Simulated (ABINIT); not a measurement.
# Phonon dispersion of LiBeH₃

LiBeH₃ (space group Pm3̄m, No. 221), a = 3.121 Å. The plot shows phonons computed with LDA in ABINIT by linear response on a 4 × 4 × 4 mesh of wavevectors (a plane-wave cutoff of 1034 eV and 8 × 8 × 8 k-points), at the computed lattice constants.

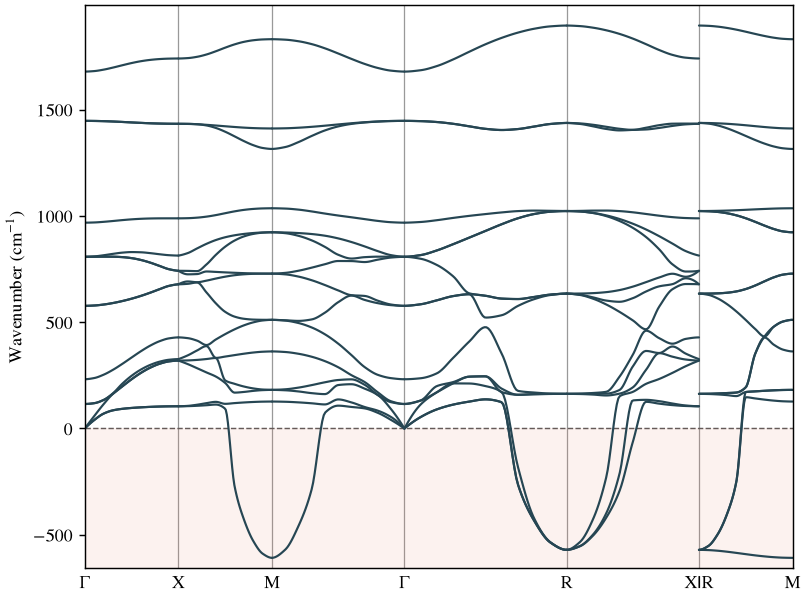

What lies below zero in the plot are imaginary frequencies. Three branches dip below zero; the softest mode has 609i cm⁻¹, at M. In the harmonic approximation the energy therefore falls when the atoms are displaced along that mode, so this structure of LiBeH₃ isn't a minimum of the energy with LDA. Vibrations at finite temperature, which this calculation leaves out, can still hold such a structure together.

The structure was drawn up for calculations; no measured crystal of this kind stands behind it.

Measured cost of this study's runs, whether or not they are used above (ABINIT, LDA, LiBeH3, 5 atoms, k-mesh 8×8×8, cutoff 38 Ha), on shared hosts:

| run | q-mesh | hardware | wall time |
| --- | --- | --- | --- |
| single point | – | 4 MPI ranks of Intel Xeon 6975P-C (Granite Rapids) | 3.4 s |
| phonons by linear response | 4×4×4 | 4 MPI ranks of Intel Xeon 6975P-C (Granite Rapids) | 18 min |
| phonon dispersion | 4×4×4 | 1 thread of Intel Xeon 6975P-C (Granite Rapids) | 0.94 s |

Each time is that of one step. Some steps read the files of earlier runs, which need not all be listed here.
